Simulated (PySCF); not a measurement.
## Electronic structure of C4H3ClS (SMILES Clc1cccs1) in real space

The calculation's input:

```
{"job": {"kind": "nmr", "xc": "B3LYP", "basis": "pcSseg-1", "pop": false}, "charge": 0, "multiplicity": 1}
Cl     2.932358     0.522276     0.048839
C      1.231362     0.355133     0.010305
C      0.524921    -0.806313     0.011166
C     -0.869752    -0.577981    -0.022544
C     -1.189197     0.739079    -0.048210
S      0.203459     1.750509    -0.032662
H      0.979662    -1.779024     0.034633
H     -1.597471    -1.368918    -0.026341
H     -2.161096     1.189214    -0.075905
```

Launched as:

```sh
OMP_NUM_THREADS=1 python ens_run.py task.json out
```

Geometry: GFN2-xTB.

All numbers below come from B3LYP/pcSseg-1, SCF density, gas phase, non-relativistic in PySCF 2.14.0.

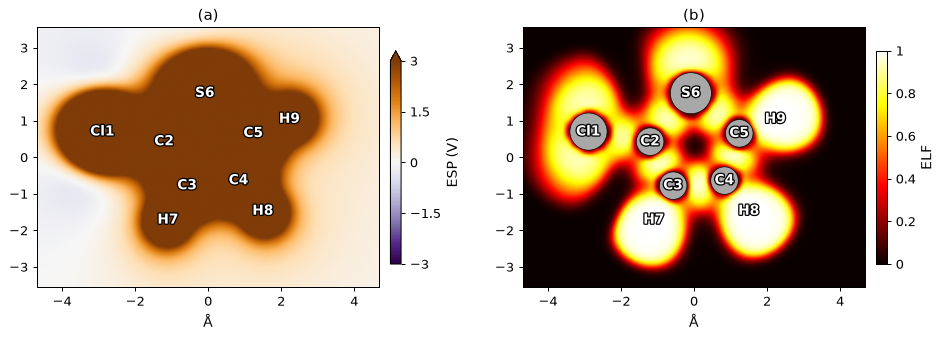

Figure 1. (a) molecular electrostatic potential; (b) ELF on the molecular plane. Grey discs cover the atomic cores in the ELF map.

Question: Read the bonding off the picture.

Answer: The section cuts through Cl, C, S and H sites. C–C (1.36 Å): the ELF peaks at about 0.95 between the atoms, as expected for a covalent bond. C–Cl (1.71 Å): the ELF peaks at about 0.90 between the atoms: a shared electron pair. C–S (1.72 Å): the ELF peaks at about 0.90 between the atoms, as expected for localised, covalent bonding. C–H (1.07 Å): the ELF climbs to about 1 towards the hydrogen, as it does in any bond to H (a covalent bond by its length). C–C (1.41 Å): the ELF peaks at about 0.95 between the atoms (localised, covalent bonding). The ELF also peaks beside Cl1 and S6, away from the bonds: lone-pair regions. Outside the dense part of the molecule the potential is most negative (−0.3 V) near Cl1.

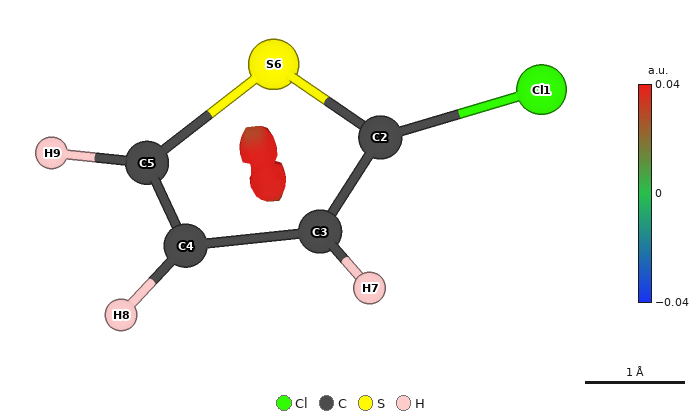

Figure 2. Non-covalent interaction (NCI) plot: the surface where the reduced density gradient is 0.5, for densities under 0.05 a.u., coloured by sign(λ₂)ρ; seen at an oblique angle.

Question: Identify the weak interactions.

Answer: Inside the ring or cage of C2, C3, C4, C5 and S6: steric crowding (red).

Cost: the B3LYP/pcSseg-1 NMR shielding run behind this (9 atoms in its input) took 11 s on one thread of Intel Xeon Platinum 8488C, with a peak memory of 0.62 GiB. The host was shared with other jobs, which can slow a run.
